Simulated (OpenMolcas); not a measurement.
# triplet CH2O: a chain of runs

Aim: the energy (UHF/STO-3G), then a single-point energy (CASSCF(2,2)/STO-3G), then the energy (CASPT2(2,2)/STO-3G), then the energy (SC-NEVPT2(2,2)/STO-3G), then a single-point energy (MRCI(2,2)/STO-3G) of triplet CH2O. 

The results are computed with OpenMolcas 26.06.

## Step 1: Starting point

CH2O has 4 atoms, charge 0, and is taken as a triplet. SMILES of the parent species: `C=O`. The shape is that of a PBE0-D4/def2-TZVP optimisation. That shape belongs to the parent species and isn't relaxed for this state.

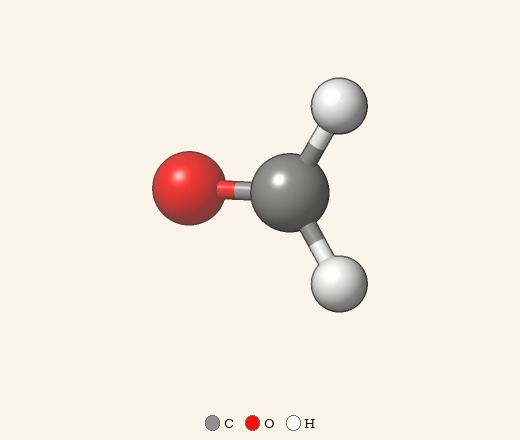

The structure, seen from a chosen angle (carbon grey, oxygen red, hydrogen white).

## Step 2: The energy at UHF/STO-3G (run 1)

File struct.xyz:

```xyz
4

C     -0.002800    -0.002200    -0.003300
O      0.692000     0.544400     0.801300
H     -0.544800     0.559700    -0.790500
H     -0.144300    -1.101900    -0.007500
```

File step1.inp:

```
&GATEWAY
  BasLib=$CurrDir
  Coord=struct.xyz
  Basis=STO-3G
  Group=NoSym

&SEWARD

&SCF
  UHF
  Spin=3
  Scramble=0.25
  PrOrbitals=1 1
```

The basis set STO-3G is read from a file made from the Basis Set Exchange's data (not shown).

Command:

```sh
$ export MOLCAS_MEM=1860
$ pymolcas step1.inp > step1.log
```

Output:

```text
--- Start Module: gateway ---
[...]
--- Stop Module: gateway /rc=_RC_ALL_IS_WELL_ ---
--- Start Module: seward ---
[...]
      Basis functions           12
--- Stop Module: seward /rc=_RC_ALL_IS_WELL_ ---
--- Start Module: scf ---
[...]
       Convergence after  19 Iterations
[...]
::    Total SCF energy                               -112.2716642348
[...]
      Total spin, S                                     1.0014474573
[...]
      Total electronic charge=   16.000000
      Total            charge=   -0.000000
[...]
      Dipole Moment (debye):
      Origin of the operator (angstrom)=    0.3446    0.2711    0.3990
                   X= -4.6154E-01               Y= -3.6305E-01               Z= -5.3440E-01           Total=  7.9398E-01
      Quadrupole Moment (debye*angstrom):
[...]
--- Stop Module: scf /rc=_RC_ALL_IS_WELL_ ---
[...]
```

It took 1.9 s on 1 thread of Arm Neoverse V1, shared host; peak memory 0.37 GiB.

## Step 3: The energy at CASSCF(2,2)/STO-3G (run 2)

struct.xyz is that of step 2.

File step2.input:

```
* CH2O CASSCF

&GATEWAY
  BasLib=$CurrDir
  Coord=struct.xyz
  Basis=STO-3G
  Group=NoSym

&SEWARD

&RASSCF
  FileOrb=$CurrDir/step1.UnaOrb
  Spin=3
  Nactel=2 0 0
  Inactive=7
  Ras2=2
  OrbListing=Nothing
  OrbAppear=Compact
```

The basis set STO-3G is read from a file made from the Basis Set Exchange's data (not shown).

Command:

```sh
$ export MOLCAS_MEM=1860
$ pymolcas step2.input > step2.log
```

Output:

```text
--- Start Module: gateway ---
[...]
--- Stop Module: gateway /rc=_RC_ALL_IS_WELL_ ---
--- Start Module: seward ---
[...]
      Basis functions           12
--- Stop Module: seward /rc=_RC_ALL_IS_WELL_ ---
--- Start Module: rasscf ---
[...]
      Number of active orbitals                  2
[...]
      Spin quantum number                      1.0
[...]
      Active orbitals                            2
[...]
      Number of CSFs                             1
[...]
      Number of root(s) required                 1
[...]
      Convergence after  5 iterations
[...]
      printout of CI-coefficients larger than  0.05 for root  1
      energy=    -112.269224
      conf/sym  11     Coeff  Weight
             1  uu   1.00000 1.00000
      Natural orbitals and occupation numbers for root  1
      sym 1:   1.000000   1.000000
      ************************************************************************************************************************
      *                                                    Final results                                                     *
[...]
::    RASSCF root number  1 Total energy:   -112.26922359
[...]
      Total electronic charge=   16.000000
      Total            charge=   -0.000000
[...]
      Dipole Moment (debye):
      Origin of the operator (angstrom)=    0.3446    0.2711    0.3990
                   X= -4.5977E-01               Y= -3.6166E-01               Z= -5.3235E-01           Total=  7.9094E-01
      Quadrupole Moment (debye*angstrom):
[...]
--- Stop Module: rasscf /rc=_RC_ALL_IS_WELL_ ---
[...]
```

Run time: 1.7 s. Hardware: 1 thread of Arm Neoverse V1, shared host; peak memory 0.37 GiB.

## Step 4: A single-point energy at CASPT2(2,2)/STO-3G (run 3)

struct.xyz is that of step 3.

File step3.input:

```
>>> EXPORT MOLCAS_PRINT=2

&GATEWAY
  BasLib=$CurrDir
  Coord=struct.xyz
  Basis=STO-3G
  Group=NoSym

&SEWARD

&RASSCF
  FileOrb=$CurrDir/step2.RasOrb
  Spin=3
  Nactel=2 0 0
  Inactive=7
  Ras2=2
  OrbListing=Nothing
  OrbAppear=Compact

&CASPT2
  Imaginary=0.1
  Frozen=2
```

The basis set STO-3G is read from a file made from the Basis Set Exchange's data (not shown).

Command:

```sh
$ export MOLCAS_MEM=1860
$ pymolcas step3.input > step3.log
```

Output:

```text
--- Start Module: gateway ---
[...]
--- Stop Module: gateway /rc=_RC_ALL_IS_WELL_ ---
[...]
      Basis functions           12
[...]
--- Start Module: rasscf ---
[...]
      Number of active orbitals                  2
[...]
      Spin quantum number                      1.0
[...]
      Active orbitals                            2
[...]
      Number of CSFs                             1
[...]
      Number of root(s) required                 1
[...]
      Convergence after  4 iterations
[...]
      printout of CI-coefficients larger than  0.05 for root  1
      energy=    -112.269224
      conf/sym  11     Coeff  Weight
             1  uu   1.00000 1.00000
      Natural orbitals and occupation numbers for root  1
      sym 1:   1.000000   1.000000
      ************************************************************************************************************************
      *                                                    Final results                                                     *
[...]
::    RASSCF root number  1 Total energy:   -112.26922359
[...]
      Total electronic charge=   16.000000
      Total            charge=   -0.000000
[...]
      Dipole Moment (debye):
      Origin of the operator (angstrom)=    0.3446    0.2711    0.3990
                   X= -4.5980E-01               Y= -3.6168E-01               Z= -5.3237E-01           Total=  7.9098E-01
      Quadrupole Moment (debye*angstrom):
[...]
--- Stop Module: rasscf /rc=_RC_ALL_IS_WELL_ ---
--- Start Module: caspt2 ---
[...]
 ###    WARNING: User changed nr of frozen orbitals.                         ###
 ###############################################################################
[...]
      E2 (Variational):          -0.0600093951
      Total energy:            -112.3292329893
[...]
      Reference weight:           0.97650
[...]
::    CASPT2 Root  1     Total energy:   -112.32923299
[...]
--- Stop Module: caspt2 /rc=_RC_ALL_IS_WELL_ ---
[...]
```

Run time: 1.8 s. Hardware: 1 thread of Arm Neoverse V1, shared host; peak memory 0.37 GiB.

## Step 5: The energy at SC-NEVPT2(2,2)/STO-3G (run 4)

struct.xyz is that of step 4.

File step4.inp:

```
* CH2O NEVPT2
>>> EXPORT MOLCAS_PRINT=2

&GATEWAY
 BasLib
 $CurrDir
 Coord
 struct.xyz
 Basis
 STO-3G
 Group
 NoSym

&SEWARD

&RASSCF
 FileOrb
 $CurrDir/step2.RasOrb
 Spin
 3
 Nactel
 2 0 0
 Inactive
 7
 Ras2
 2
 OrbListing
 Nothing
 OrbAppear
 Compact

&CASPT2
 SC-NEVPT2
 Frozen
 2
```

The basis set STO-3G is read from a file made from the Basis Set Exchange's data (not shown).

Command:

```sh
$ export MOLCAS_MEM=1860
$ pymolcas step4.inp > step4.log
```

Output:

```text
--- Start Module: gateway ---

                                              &GATEWAY

                       available to each process: 1.9 GB of memory, 1 thread

 Basis Set     1 Label: C.STO-3G
 Basis set is read from library:.
 basistype.tbl is not found

 Basis Set     2 Label: O.STO-3G
 Basis set is read from library:.
 basistype.tbl is not found

 Basis Set     3 Label: H.STO-3G
 Basis set is read from library:.
 basistype.tbl is not found

++    Symmetry information:
      ---------------------

                    Character Table for C1

                             E
                    a        1  x, y, xy, Rz, z, xz, Ry, yz, Rx, I
--

++    Basis set information:
      ----------------------

      Basis set label: C.STO-3G.........

      Electronic valence basis set:
      ------------------
      Associated Effective Charge   6.000000 au
      Associated Actual Charge      6.000000 au
      Nuclear Model: Point charge

      Shell  nPrim  nBasis  Cartesian Spherical Contaminant
         s       6       2        X
[... 119 lines left out ...]
      Nuclear repulsion energy =   31.45807318
[... 76 lines left out ...]
      Convergence after  4 iterations
[... 10 lines left out ...]
      printout of CI-coefficients larger than  0.05 for root  1
[... 1 line left out ...]
      conf/sym  11     Coeff  Weight
[... 6 lines left out ...]
      *                                                    Final results                                                     *
[... 6 lines left out ...]
      RASSCF energy for state  1                   -112.26922359
[... 12 lines left out ...]
::    RASSCF root number  1 Total energy:   -112.26922359
[... 29 lines left out ...]
      Dipole Moment (debye):
[... 28 lines left out ...]
      Spin density orbitals for root   1 are written to the SPDORB.1 file
[... 56 lines left out ...]
      Imaginary shift                            0.00
[... 11 lines left out ...]
++ NEVPT2 computation for group   1

********************************************************************************
 Multi-State initialization phase begins for group   1
--------------------------------------------------------------------------------
********************************************************************************
 Compute H0 matrices for state    1
--------------------------------------------------------------------------------
--------------------------------------------------------------------------------
 H0 matrices have been computed.

********************************************************************************
  NEVPT2 EQUATION SOLUTION
--------------------------------------------------------------------------------
 ###############################################################################
 ###    Location: AixRd                                                      ###
 ###    File: LUCIEX                                                         ###
 ###    Premature abort while reading buffer from disk                       ###
 ###    End of file reached                                                  ###
 ###############################################################################

--- Stop Module: caspt2 /rc=-6 ---

.########################.
.# Non-zero return code #.
.########################.

    Timing: Wall=1.49 User=1.12 System=0.36
```

Run time: 1.8 s. Hardware: 1 thread of Arm Neoverse V1, shared host; peak memory 0.37 GiB.

The program stopped with an error.

## Step 6: The energy at MRCI(2,2)/STO-3G (run 5)

struct.xyz is that of step 5.

File step5.inp:

```
>>> EXPORT MOLCAS_PRINT=2

&GATEWAY
 BasLib = $CurrDir
 Coord = struct.xyz
 Basis = STO-3G
 Group = NoSym

&SEWARD

&RASSCF
 FileOrb = $CurrDir/step2.RasOrb
 Spin = 3
 Nactel = 2 0 0
 Inactive = 7
 Ras2 = 2
 OrbListing = Nothing
 OrbAppear = Compact

&MOTRA
 LumOrb
 Frozen = 2

&GUGA
 Electrons = 12
 Spin = 3
 Inactive = 5
 Active = 2
 CIAll = 1

&MRCI
 SDCI
```

The basis set STO-3G is read from a file made from the Basis Set Exchange's data (not shown).

Command:

```sh
$ export MOLCAS_MEM=1860
$ pymolcas step5.inp > step5.log
```

Output:

```text
--- Start Module: gateway ---
[...]
--- Stop Module: gateway /rc=_RC_ALL_IS_WELL_ ---
[...]
      Basis functions           12
[...]
      Number of active orbitals                  2
[...]
      Spin quantum number                      1.0
[...]
      Active orbitals                            2
[...]
      Number of CSFs                             1
[...]
      Number of root(s) required                 1
[...]
      Convergence after  4 iterations
[...]
      printout of CI-coefficients larger than  0.05 for root  1
      energy=    -112.269224
      conf/sym  11     Coeff  Weight
             1  uu   1.00000 1.00000
      Natural orbitals and occupation numbers for root  1
      sym 1:   1.000000   1.000000
      ************************************************************************************************************************
      *                                                    Final results                                                     *
[...]
::    RASSCF root number  1 Total energy:   -112.26922359
[...]
      Dipole Moment (debye):
      Origin of the operator (angstrom)=    0.3446    0.2711    0.3990
                   X= -4.5980E-01               Y= -3.6168E-01               Z= -5.3237E-01           Total=  7.9098E-01
      Quadrupole Moment (debye*angstrom):
[...]
      *** WARNING: Default frozen orbitals is overwritten by user input.
      *** Default values:   2
[...]
--- Start Module: guga ---
[...]
--- Stop Module: guga /rc=_RC_ALL_IS_WELL_ ---
--- Start Module: mrci ---
[...]
       (But an ACPF correction will be computed)
       USE THE DEFAULT ACPF G-VALUE GFAC=  0.16666666666666666
[...]
                      CI ENERGY:  -112.34955196
[...]
                ACPF CORRECTION:    -0.00352908
[...]
      Total electronic charge=   16.000000
      Total            charge=   -0.000000
[...]
     ACPF CORRECTION:     -0.00352908
[...]
  CI State   1     Total energy:   -112.34955196     QDav:     -0.00427244     QACPF:     -0.00352908
[...]
--- Stop Module: mrci /rc=_RC_ALL_IS_WELL_ ---
[...]
```

It took 1.9 s on 1 thread of Arm Neoverse V1, shared host; peak memory 0.37 GiB.

## Step 7: Summary of results

| quantity | value |
| --- | --- |
| run 1, UHF/STO-3G: total energy | -112.27166 Eh |
| run 1, UHF/STO-3G: dipole moment | 0.79 D |
| run 1, UHF/STO-3G: HOMO energy (highest over α and β) | -6.23 eV |
| run 1, UHF/STO-3G: LUMO energy (lowest over α and β) | 6.75 eV |
| run 1, UHF/STO-3G: ⟨S²⟩ | 2.004 |
| run 2, CASSCF(2,2)/STO-3G: total energy | -112.26922 Eh |
| run 2, CASSCF(2,2)/STO-3G: dipole moment (CASSCF density) | 0.79 D |
| run 3, CASPT2(2,2)/STO-3G: total energy | -112.32923 Eh |
| run 3, CASPT2(2,2)/STO-3G: dipole moment (CASSCF density) | 0.79 D |
| run 5, MRCI(2,2)/STO-3G: total energy | -112.34955 Eh |
| run 5, MRCI(2,2)/STO-3G: dipole moment (CASSCF density) | 0.79 D |
| run 4, SC-NEVPT2(2,2)/STO-3G | no result (crashed) |

What this shows: Mulliken charges (run 2, CASSCF(2,2)/STO-3G) run from -0.08 on C1 to +0.08 on H3; they depend strongly on the basis. Mulliken charges (run 3, CASPT2(2,2)/STO-3G) of the CASSCF density run from -0.08 on C1 to +0.08 on H3. 1 of the 5 runs did not end normally.
